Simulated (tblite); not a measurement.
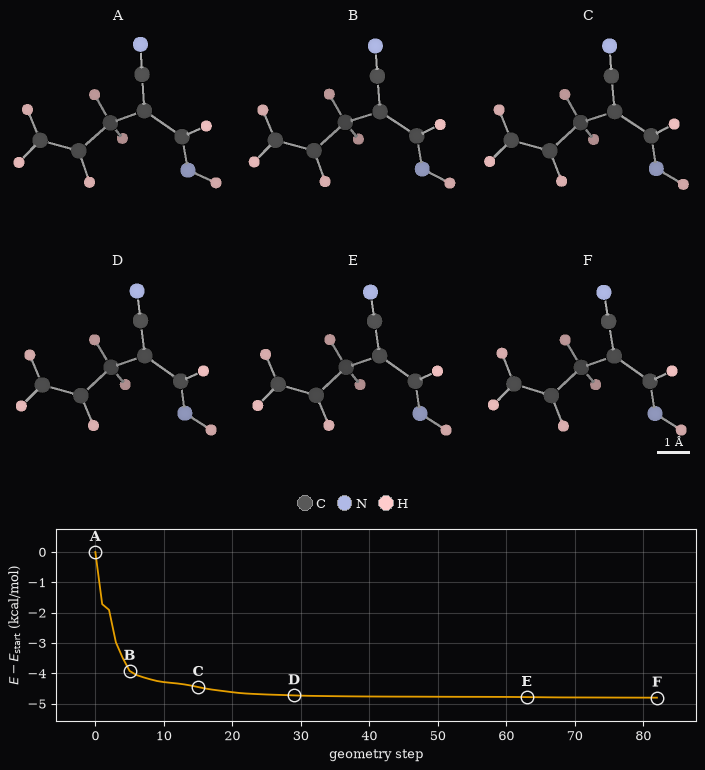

Frames of a relaxation of C6H7N2 (multiplicity 2), marked on the history of the run. A ball-and-stick model, seen from a free direction.

Computed with GFN2-xTB geometry optimisation, gas phase in tblite 0.8.0. 

**Describe the path.**

Over 82 geometry steps the energy falls by 4.80 kcal/mol. An N atom moves most after the best rigid fit: 0.23 Å. Largest moves by element: N 0.23 Å, H 0.20 Å, C 0.15 Å. Among the contacts that change: C–C 1.476 → 1.420 Å, C–C 1.419 → 1.385 Å, C–H 1.097 → 1.081 Å, C–H 1.106 → 1.097 Å. Among the angles between lasting bonds that change: C–C–C 112.9° → 106.5°, H–C–H 105.3° → 111.2°, N–C–H 119.3° → 124.4°. From step 0 to 5: a C atom moves most (0.07 Å), energy −3.92 kcal/mol. From step 5 to 15: an H atom moves most (0.08 Å), energy −0.53 kcal/mol. From step 15 to 29: an N atom moves most (0.09 Å), energy −0.28 kcal/mol. From step 29 to 63: an H atom moves most (0.07 Å), energy −0.06 kcal/mol. From step 63 to 82: an H atom moves most (0.10 Å), energy −0.02 kcal/mol.

Timing: the GFN2-xTB geometry optimisation behind this (15 atoms in its input) took 0.36 s of wall time on one thread of Arm Neoverse V2, with a peak memory of 0.24 GiB. The host was shared with other jobs, which can slow a run.
